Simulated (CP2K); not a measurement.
# C4H6 (1,2-butadiene): B3LYP/6-31G(d) (spherical functions)

Aim: the energy change on altering one bond length of C4H6 (1,2-butadiene) at B3LYP/6-31G* (spherical functions), from 2 runs. 

The results are computed with CP2K 2026.2.

1 further run of the same task is left out (set aside as unsound or not needed).

**1. The structure to begin with**

The species is C4H6 (10 atoms), meant as a singlet with charge 0. SMILES: `C=C=CC`. Geometry: relaxed at PBE0-D4/def2-TZVP.

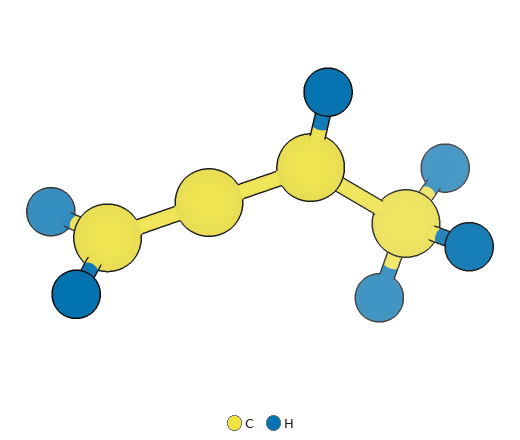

Viewed from a chosen angle; carbon yellow, hydrogen blue.

**2. The energy at B3LYP/6-31G(d) (spherical functions)**

run.inp reads:

```
&GLOBAL
    PROJECT_NAME run
    RUN_TYPE ENERGY
    PRINT_LEVEL MEDIUM
&END GLOBAL

&FORCE_EVAL
    METHOD QUICKSTEP
    &DFT
        BASIS_SET_FILE_NAME ./6_31gs.basis
        POTENTIAL_FILE_NAME POTENTIAL
        &QS
            METHOD GAPW
            EPS_DEFAULT 1.0E-10
        &END QS
        &MGRID
            CUTOFF 280
            REL_CUTOFF 50
            NGRIDS 4
        &END MGRID
        &POISSON
            PERIODIC NONE
            POISSON_SOLVER MULTIPOLE
        &END POISSON
        &SCF
            SCF_GUESS ATOMIC
            EPS_SCF 1.0E-07
            MAX_SCF 100
            ADDED_MOS 3
            &DIAGONALIZATION
                ALGORITHM STANDARD
            &END DIAGONALIZATION
            &MIXING
                METHOD DIRECT_P_MIXING
                ALPHA 0.4
            &END MIXING
        &END SCF
        &XC
            &XC_FUNCTIONAL
                &HYB_GGA_XC_B3LYP
                &END HYB_GGA_XC_B3LYP
            &END XC_FUNCTIONAL
            &HF
                FRACTION 0.2
                &SCREENING
                    EPS_SCHWARZ 1.0E-10
                &END SCREENING
                &MEMORY
                    MAX_MEMORY 1050
                &END MEMORY
            &END HF
        &END XC
        &PRINT
            &MOMENTS
                PERIODIC F
                REFERENCE COM
                MAX_MOMENT 1
            &END MOMENTS
            &MO ON
                ENERGIES T
                OCCUPATION_NUMBERS T
                NDIGITS 6
                &EACH
                    QS_SCF 0
                &END EACH
                ADD_LAST NUMERIC
            &END MO
            &LOWDIN ON
            &END LOWDIN
            &HIRSHFELD OFF
            &END HIRSHFELD
        &END PRINT
    &END DFT
    &SUBSYS
        &CELL
            ABC 10.4 11.9 9.9
            PERIODIC NONE
        &END CELL
        &COORD
            C     -1.028170     1.640200    -0.807680
            C     -0.215030     0.655980    -0.558970
            C      0.595630    -0.329840    -0.305630
            C      0.514080    -1.216670     0.898340
            H     -1.938560     1.489100    -1.379480
            H     -0.821990     2.645600    -0.453790
            H      1.393720    -0.527930    -1.019220
            H      0.380720    -2.261210     0.601840
            H     -0.317990    -0.932190     1.542300
            H      1.437620    -1.163020     1.482300
        &END COORD
        &TOPOLOGY
            &CENTER_COORDINATES
            &END CENTER_COORDINATES
        &END TOPOLOGY
        &KIND C
            BASIS_SET 6-31Gs
            POTENTIAL ALL
            LEBEDEV_GRID 194
            RADIAL_GRID 100
        &END KIND
        &KIND H
            BASIS_SET 6-31Gs
            POTENTIAL ALL
            LEBEDEV_GRID 194
            RADIAL_GRID 100
        &END KIND
    &END SUBSYS
&END FORCE_EVAL
```

Command:

```
OMP_NUM_THREADS=1 cp2k.psmp -i run.inp -o run.out
```

The program printed:

```text
CP2K| version string:                                       CP2K version 2026.2
[...]
 GLOBAL| Method name                                                        CP2K
[...]
 GLOBAL| Run type                                                         ENERGY
[...]
 DFT| Spin restricted Kohn-Sham (RKS) calculation                            RKS
 DFT| Multiplicity                                                             1
[...]
 DFT| Charge                                                                   0
[...]
 FUNCTIONAL| HYB_GGA_XC_B3LYP:
[...]
 QS| Method:                                                                GAPW
[...]
 QS| Density cutoff [a.u.]:                                                140.0
[...]
 QS| Relative density cutoff [a.u.]:                                        25.0
[...]
                             - Atoms:                                         10
[...]
                             - Spherical basis functions:                     68
[...]
 Number of electrons:                                                         30
[...]
     1 P_Mix/Diag. 0.40E+00    2.0     0.57834878      -156.7014056985 -1.57E+02
[...]
    16 DIIS/Diag.  0.11E-06    1.1     0.00000006      -155.9712959859  3.41E-13
  *** SCF run converged in    16 steps ***
[...]
  Overlap energy of the core charge distribution:               0.00002375027851
  Self energy of the core charge distribution:               -124.91383022942121
  Core Hamiltonian energy:                                    -26.21628481931561
  Hartree energy:                                              50.77136839177760
  Exchange-correlation energy:                                 -7.95212616391871
  Hartree-Fock Exchange energy:                                -4.56690701284289
[...]
                     Mulliken Population Analysis
 #  Atom  Element  Kind  Atomic population                           Net charge
       1     C        1          6.529596                             -0.529596
       2     C        1          5.664138                              0.335862
       3     C        1          6.286670                             -0.286670
       4     C        1          6.466001                             -0.466001
       5     H        2          0.840048                              0.159952
       6     H        2          0.840129                              0.159871
       7     H        2          0.850173                              0.149827
       8     H        2          0.842447                              0.157553
       9     H        2          0.838678                              0.161322
      10     H        2          0.842121                              0.157879
 # Total charge                             30.000000                 -0.000000
[...]
  Dipole moment [Debye]
    X=  0.1673405E+00 Y= -0.3190237E+00 Z=  0.2001639E+00  Total=      0.4121220
 ENERGY| Total FORCE_EVAL ( QS ) energy [hartree]           -155.971295985943470
[...]
```

Wall time 20 s (1 thread of Arm Neoverse V2, shared host); peak memory 0.64 GiB.

**3. The distorted shape, same level**

gas.inp reads:

```
&GLOBAL
  PROJECT gas
  RUN_TYPE ENERGY
  PRINT_LEVEL MEDIUM
&END GLOBAL

&FORCE_EVAL
  METHOD Quickstep
  &DFT
    BASIS_SET_FILE_NAME ./6_31gs.basis
    POTENTIAL_FILE_NAME POTENTIAL
    CHARGE 0
    MULTIPLICITY 1
    &QS
      METHOD GAPW
      EPS_DEFAULT 1.0E-10
    &END QS
    &MGRID
      CUTOFF 280
      REL_CUTOFF 50
      NGRIDS 4
    &END MGRID
    &POISSON
      PERIODIC NONE
      POISSON_SOLVER MULTIPOLE
    &END POISSON
    &SCF
      SCF_GUESS ATOMIC
      EPS_SCF 1.0E-07
      MAX_SCF 80
      ADDED_MOS 3
      &DIAGONALIZATION
        ALGORITHM STANDARD
      &END DIAGONALIZATION
      &MIXING
        METHOD DIRECT_P_MIXING
        ALPHA 0.4
      &END MIXING
    &END SCF
    &XC
      &XC_FUNCTIONAL
        &HYB_GGA_XC_B3LYP
        &END HYB_GGA_XC_B3LYP
      &END XC_FUNCTIONAL
      &HF
        FRACTION 0.2
        &SCREENING
          EPS_SCHWARZ 1.0E-10
          SCREEN_ON_INITIAL_P F
        &END SCREENING
        &INTERACTION_POTENTIAL
          POTENTIAL_TYPE COULOMB
        &END INTERACTION_POTENTIAL
        &MEMORY
          MAX_MEMORY 1050
        &END MEMORY
      &END HF
    &END XC
    &PRINT
      &MOMENTS
        PERIODIC F
        REFERENCE COM
        MAX_MOMENT 1
      &END MOMENTS
      &MO ON
        ENERGIES T
        OCCUPATION_NUMBERS T
        NDIGITS 6
        &EACH
          QS_SCF 0
        &END EACH
        ADD_LAST NUMERIC
      &END MO
      &LOWDIN ON
      &END LOWDIN
      &HIRSHFELD OFF
      &END HIRSHFELD
    &END PRINT
  &END DFT
  &SUBSYS
    &CELL
      ABC [angstrom] 10.4 12.4 9.9
      PERIODIC NONE
    &END CELL
    &COORD
      C      4.422300     7.396671     4.060910
      C      5.235440     6.412451     4.309620
      C      6.046100     5.426631     4.562960
      C      5.964550     4.539801     5.766930
      H      3.511910     7.245571     3.489110
      H      4.731563     8.904739     4.591734
      H      6.844190     5.228541     3.849370
      H      5.831190     3.495261     5.470430
      H      5.132480     4.824281     6.410890
      H      6.888090     4.593451     6.350890
    &END COORD
    &KIND C
      BASIS_SET 6-31Gs
      POTENTIAL ALL
      LEBEDEV_GRID 194
      RADIAL_GRID 100
    &END KIND
    &KIND H
      BASIS_SET 6-31Gs
      POTENTIAL ALL
      LEBEDEV_GRID 194
      RADIAL_GRID 100
    &END KIND
  &END SUBSYS
&END FORCE_EVAL
```

Command:

```
OMP_NUM_THREADS=1 cp2k.psmp -i gas.inp > gas.out 2>&1
```

The program printed (excerpt; [...] marks lines left out):

```text
CP2K| version string:                                       CP2K version 2026.2
[...]
 GLOBAL| Method name                                                        CP2K
[...]
 GLOBAL| Run type                                                         ENERGY
[...]
 DFT| Spin restricted Kohn-Sham (RKS) calculation                            RKS
 DFT| Multiplicity                                                             1
[...]
 DFT| Charge                                                                   0
[...]
 FUNCTIONAL| HYB_GGA_XC_B3LYP:
[...]
 QS| Method:                                                                GAPW
[...]
 QS| Density cutoff [a.u.]:                                                140.0
[...]
 QS| Relative density cutoff [a.u.]:                                        25.0
[...]
                             - Atoms:                                         10
[...]
                             - Spherical basis functions:                     68
[...]
 Number of electrons:                                                         30
[...]
     1 P_Mix/Diag. 0.40E+00    2.1     0.56561846      -156.5304024240 -1.57E+02
[...]
    16 DIIS/Diag.  0.12E-06    1.1     0.00000007      -155.8967662078  0.00E+00
  *** SCF run converged in    16 steps ***
[...]
  Overlap energy of the core charge distribution:               0.00002276770518
  Self energy of the core charge distribution:               -124.91383022942121
  Core Hamiltonian energy:                                    -26.52411239407436
  Hartree energy:                                              51.05087343371990
  Exchange-correlation energy:                                 -7.85138703811631
  Hartree-Fock Exchange energy:                                -4.53576798621306
[...]
                     Mulliken Population Analysis
 #  Atom  Element  Kind  Atomic population                           Net charge
       1     C        1          6.459068                             -0.459068
       2     C        1          5.655777                              0.344223
       3     C        1          6.272093                             -0.272093
       4     C        1          6.468759                             -0.468759
[...]
  Dipole moment [Debye]
    X=  0.2852736E+00 Y= -0.1020686E+01 Z=  0.1619669E+00  Total=      1.0721075
 ENERGY| Total FORCE_EVAL ( QS ) energy [hartree]           -155.896766207788801
[...]
```

Wall time 20 s (1 thread of Arm Neoverse V2, shared host); peak memory 0.66 GiB.

**4. Results**

At B3LYP/6-31G* (spherical functions):

| quantity | value |
| --- | --- |
| first shape: total energy | -155.97130 Eh |
| first shape: dipole moment | 0.41 D |
| first shape: HOMO energy | -6.70 eV |
| first shape: LUMO energy | 0.75 eV |
| first shape: HOMO–LUMO gap | 7.44 eV |
| distorted shape: total energy | -155.89677 Eh |
| distorted shape: dipole moment | 1.07 D |
| distorted shape: HOMO energy | -6.72 eV |
| distorted shape: LUMO energy | -0.85 eV |
| distorted shape: HOMO–LUMO gap | 5.87 eV |
| energy change with the C1–H6 bond stretched from 1.086 to 1.628 Å | 2.028 eV |

**Reading.** With the C1–H6 bond stretched from 1.086 to 1.628 Å the energy rises by 2.03 eV (196 kJ/mol). The first shape isn't relaxed at this level, so the change isn't measured from a minimum.
